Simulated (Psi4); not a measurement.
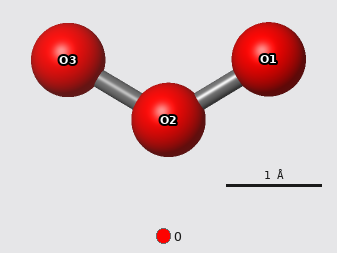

*The structure as given in the input (ball-and-stick view, seen on its broad side; atoms are numbered from 1 in the order of the input).*

Bond lengths as drawn: O–O 1.24 Å.

# O₃: single-point calculation

System: O₃, SMILES O=[O+][O-].
Method: BP86/6-31G, RKS (Psi4 1.11).

The geometry comes from this level: PBE0-D4/def2-TZVP.

## Input (calc.dat)
```
memory 1600 mb

molecule m {
  0 1
  O      1.60381056    -1.01270423     0.77384285
  O     -0.43255831    -0.60017702    -0.30122234
  O     -1.17125225     1.61288125    -0.47262050
  units bohr
  symmetry c1
}

set {
  puream true
  scf_type pk
  dft_radial_points 99
  dft_spherical_points 590
}

E, wfn = energy("bp86/6-31G", return_wfn=True)
```

Command:
```bash
psi4 -n 1 calc.dat calc.out
```

## Output
```
Psi4 1.11 release

   => Loading Basis Set <=

    Name: 6-31G
    Role: ORBITAL
    Keyword: BASIS

         ---------------------------------------------------------
                                   SCF
                              RKS Reference
                        1 Threads,   1525 MiB Core
         ---------------------------------------------------------

  ==> Geometry <==

    Molecular point group: c1
    Full point group: Cs

    Geometry (in Bohr), charge = 0, multiplicity = 1:

       Center              X                  Y                   Z               Mass
    ------------   -----------------  -----------------  -----------------  -----------------
         O            1.778257784094    -1.017059572726    -0.000000000000    15.994914619570
         O           -0.524153215893    -0.602758204655     0.000000000000    15.994914619570
         O           -1.254104568201     1.619817777381    -0.000000000000    15.994914619570

  Running in c1 symmetry.

  Rotational constants: A =      3.93245  B =      0.46614  C =      0.41674 [cm^-1]
  Rotational constants: A = 117891.98521  B =  13974.45958  C =  12493.52543 [MHz]
  Nuclear repulsion =   70.641648351295615

  Charge       = 0
  Multiplicity = 1
  Electrons    = 24
  Nalpha       = 12
  Nbeta        = 12

  ==> Algorithm <==

  SCF Algorithm Type is PK.
  DIIS enabled.
  MOM disabled.
  Fractional occupation disabled.
  Guess Type is SAD.
  Energy threshold   = 1.00e-06
  Density threshold  = 1.00e-06
  Integral threshold = 1.00e-12

  ==> Primary Basis <==

  Basis Set: 6-31G
    Blend: 6-31G
    Number of shells: 15
    Number of basis functions: 27
    Number of Cartesian functions: 27
    Spherical Harmonics?: true
    Max angular momentum: 1

  ==> DFT Potential <==

   => LibXC <=

    Version 7.1.2

   => Composite Functional: BP86 <=

    BP86 GGA Exchange-Correlation Functional

    Deriv               =              1
    GGA                 =           TRUE
    Meta                =          FALSE

    Exchange Hybrid     =          FALSE
    MP2 Hybrid          =          FALSE

   => Exchange Functionals <=

    1.0000     XC_GGA_X_B88

   => Correlation Functionals <=

    1.0000     XC_GGA_C_P86

   => LibXC Density Thresholds  <==

    XC_GGA_C_P86:  1.00E-15
    XC_GGA_X_B88:  1.00E-15

   => Molecular Quadrature <=

    Radial Scheme          =       TREUTLER
    Pruning Scheme         =           NONE
    Nuclear Scheme         =       TREUTLER

    Blocking Scheme        =         OCTREE
    BS radius alpha        =              1
    Pruning alpha          =              1
    Radial Points          =             99
    Spherical Points       =            590
    Total Points           =         161837
    Total Blocks           =           1265
    Max Points             =            256
    Max Functions          =             27
    Weights Tolerance      =       1.00E-15

  ==> Integral Setup <==

  Using in-core PK algorithm.
   Calculation information:
      Number of atoms:                   3
      Number of AO shells:              15
      Number of primitives:             42
      Number of atomic orbitals:        27
      Number of basis functions:        27

      Integral cutoff                 1.00e-12
      Number of threads:                 1

  Performing in-core PK
  Using 143262 doubles for integral storage.
  We computed 7121 shell quartets total.
  Whereas there are 7260 unique shell quartets.

  ==> DiskJK: Disk-Based J/K Matrices <==

    J tasked:                  Yes
    K tasked:                   No
    wK tasked:                  No
    Memory [MiB]:             1026
    Schwarz Cutoff:          1E-12

  Cached 100.0% of DFT collocation blocks in 0.115 [GiB].

  Minimum eigenvalue in the overlap matrix is 1.8582742487E-02.
  Reciprocal condition number of the overlap matrix is 5.5083531508E-03.
    Using symmetric orthogonalization.

  ==> Pre-Iterations <==

  SCF Guess: Superposition of Atomic Densities via on-the-fly atomic UHF (no occupation information).

   -------------------------
    Irrep   Nso     Nmo
   -------------------------
     A         27      27
   -------------------------
    Total      27      27
   -------------------------

  ==> Iterations <==

                        Total Energy        Delta E     RMS |[F,P]|

   @RKS iter SAD:  -225.31707859387657   -2.25317e+02   0.00000e+00
   @RKS iter   1:  -225.19031598214826    1.26763e-01   2.39371e-02 DIIS/ADIIS
   @RKS iter   2:  -224.53035592682835    6.59960e-01   5.38409e-02 DIIS/ADIIS
   @RKS iter   3:  -225.32956391190621   -7.99208e-01   8.31670e-03 DIIS/ADIIS
   @RKS iter   4:  -225.34815272438664   -1.85888e-02   9.43175e-04 DIIS/ADIIS
   @RKS iter   5:  -225.34837121360871   -2.18489e-04   3.76836e-04 DIIS/ADIIS
   @RKS iter   6:  -225.34839550088006   -2.42873e-05   2.53639e-04 DIIS/ADIIS
   @RKS iter   7:  -225.34841565303438   -2.01522e-05   1.36678e-05 DIIS
   @RKS iter   8:  -225.34841570328271   -5.02483e-08   5.24487e-07 DIIS
  Energy and wave function converged.

  ==> Post-Iterations <==

   Electrons on quadrature grid:
      Ntotal   =   24.0000001203 ; deviation = 1.203e-07

    Orbital Energies [Eh]
    ---------------------

    Doubly Occupied:

       1A    -19.076572     2A    -18.905217     3A    -18.905132
       4A     -1.338407     5A     -1.061392     6A     -0.694030
       7A     -0.575926     8A     -0.539642     9A     -0.536062
      10A     -0.337220    11A     -0.295668    12A     -0.279372

    Virtual:

      13A     -0.217988    14A      0.029606    15A      0.130875
      16A      0.690974    17A      0.696877    18A      0.728960
      19A      0.760444    20A      0.820912    21A      0.828429
      22A      0.831544    23A      0.875868    24A      0.986827
      25A      1.015798    26A      1.367670    27A      1.442749

    Final Occupation by Irrep:
              A
    DOCC [    12 ]
    NA   [    12 ]
    NB   [    12 ]

  @RKS Final Energy:  -225.34841570328271

   => Energetics <=

    Nuclear Repulsion Energy =             70.6416483512956148
    One-Electron Energy =                -448.5482672502902233
    Two-Electron Energy =                 178.1617140502640098
    DFT Exchange-Correlation Energy =     -25.6035108545520913
    Empirical Dispersion Energy =           0.0000000000000000
    VV10 Nonlocal Energy =                  0.0000000000000000
    Total Energy =                       -225.3484157032827113

Computation Completed

Properties will be evaluated at   0.000000,   0.000000,   0.000000 [a0]

Properties computed using the SCF density matrix

 Multipole Moments:

 ------------------------------------------------------------------------------------
     Multipole            Electronic (a.u.)      Nuclear  (a.u.)        Total (a.u.)
 ------------------------------------------------------------------------------------

 L = 1.  Multiply by 2.5417464519 to convert [e a0] to [Debye]
 Dipole X            :         -0.1190759            0.0000000           -0.1190759
 Dipole Y            :         -0.1369187            0.0000000           -0.1369187
 Dipole Z            :         -0.0000000            0.0000000           -0.0000000
 Magnitude           :                                                    0.1814547

 ------------------------------------------------------------------------------------

	total time  =          2 seconds =       0.03 minutes

    Psi4 run time: 0:00:01.61
```

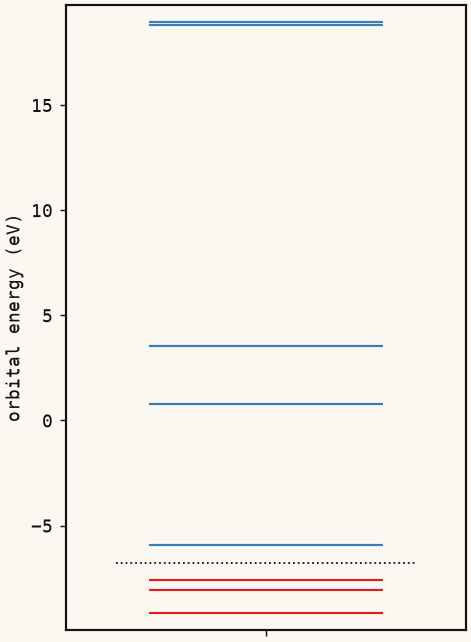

*Orbital energies near the frontier; the dotted line parts filled from empty levels, and levels within 0.02 eV of each other stand side by side.*

Highest filled −7.60 eV, lowest empty −5.93 eV, 1.67 eV apart.

## Key numbers

| quantity | value |
| --- | --- |
| outcome | converged |
| total energy | −225.348416 hartree |
| basis functions | 27 |
| HOMO | −7.60 eV |
| LUMO | −5.93 eV |
| dipole moment | 0.46 D |
| hardware | 1 thread of Intel Xeon (Sapphire Rapids), 16 GiB of memory available, shared host |
| wall time | 2.4 s |
| peak memory | 0.33 GiB |
